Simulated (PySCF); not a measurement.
**Run report: GeN$_{2}$, frequency calculation**

GeN$_{2}$, computed with UKS-based PBE0, Ge def2-TZVP, N def2-TZVP; non-relativistic Hamiltonian; density fitting (PySCF 2.14.0).

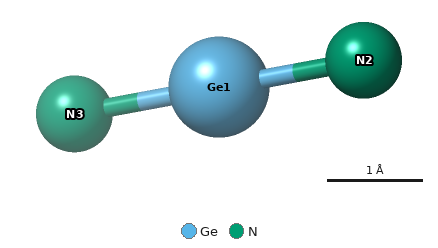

Fig. 1: The structure as given in the input (ball-and-stick view, seen at an oblique angle; atoms are numbered from 1 in the order of the input). Sticks mark near contacts.

Input:
```python
from pyscf import gto, scf, dft
mol = gto.M(atom='''
Ge     0.000000    -0.000000    -0.000000
N      1.707295     0.000000    -0.000000
N     -1.707295    -0.000000     0.000000''',
    basis={'Ge': 'def2-TZVP', 'N': 'def2-TZVP'},
    charge=0, spin=0)
mf = dft.UKS(mol, xc='PBE0')
mf.grids.atom_grid = (75, 302)
aux = {'Ge': 'def2-universal-JKFIT', 'N': 'def2-universal-JKFIT'}
mf = mf.density_fit(auxbasis=aux)
mf.conv_tol = 1e-09
mf.diis_space = 10
mf.max_cycle = 60
mf.verbose = 4
mf.kernel()
```

The script is an equivalent of the set-up of the self-consistent field. The run itself was carried out by a driver, which started from the orbitals of the step before it where there was one and computed the further properties.

Run on 2 threads of Arm Neoverse V1, 24 GiB of memory available, shared host.

Launched with:
```bash
OMP_NUM_THREADS=2 python axn.py task.json out
```

Output:
```
init E= -2185.923094244
  alpha nocc = 23  HOMO = -0.306278298559028  LUMO = -0.1876252574299
  beta  nocc = 23  HOMO = -0.30627829855738  LUMO = -0.1876252574299
  HOMO = -0.306278298557  LUMO = -0.18762525743  gap/eV = 3.22871
cycle= 1 E= -2185.92309424399  delta_E= 5.91e-12  |g|= 1.34e-06  |ddm|= 9.88e-07
  alpha nocc = 23  HOMO = -0.306278293433875  LUMO = -0.187625216734801
  beta  nocc = 23  HOMO = -0.306278293433057  LUMO = -0.187625216734801
  HOMO = -0.306278293433  LUMO = -0.187625216735  gap/eV = 3.22871
Extra cycle  E= -2185.92309424396  delta_E= 3e-11  |g|= 7.23e-06  |ddm|= 4.6e-06
converged SCF energy = -2185.92309424396  <S^2> = 1.1167278  2S+1 = 2.3381427
```

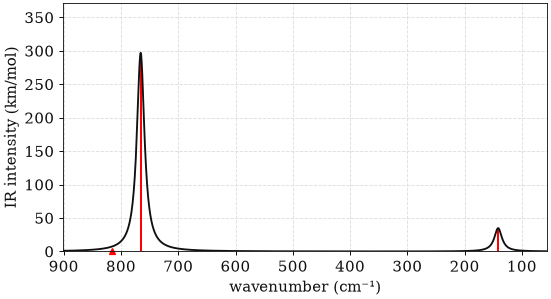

Fig. 2: Harmonic infrared spectrum, unscaled: sticks (degenerate modes added up, dark ones marked on the axis) with a Lorentzian envelope of 16 cm⁻¹ full width, scaled to the tallest stick. 4 modes from 141 to 815 cm⁻¹, none imaginary. The strongest line is at 766 cm⁻¹ (297 km/mol). All modes, in cm⁻¹ (km/mol): 141 (17.5), 141 (17.5), 766 (297), 815 (0.0).

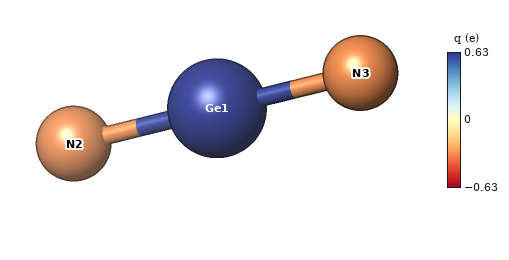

Fig. 3: Mulliken charges, as the colour of each atom (ball-and-stick view, seen at a tilt; atoms are numbered from 1 in the order of the input). By element: Ge +0.60 and N −0.30 e.

Summary:

```json
{"quantity": "outcome", "value": "converged"}
{"quantity": "total energy", "value": "−2185.923094 hartree"}
{"quantity": "⟨S²⟩", "value": "1.117"}
{"quantity": "HOMO", "value": "−8.33 eV"}
{"quantity": "LUMO", "value": "−5.11 eV"}
{"quantity": "zero-point energy", "value": "0.004246 hartree"}
{"quantity": "dipole moment", "value": "0.00 D"}
{"quantity": "wavenumbers, lowest and highest", "value": "141 and 815 cm⁻¹"}
{"quantity": "wall time", "value": "30 s (CPU time 55 s)"}
{"quantity": "peak memory", "value": "1.2 GiB"}
```

Checks after the run noted: the SCF density has lower symmetry than the nuclear frame; spin contamination. ⟨S²⟩ is 1.12 against 0.00 for a pure state: the solution is spin-contaminated.
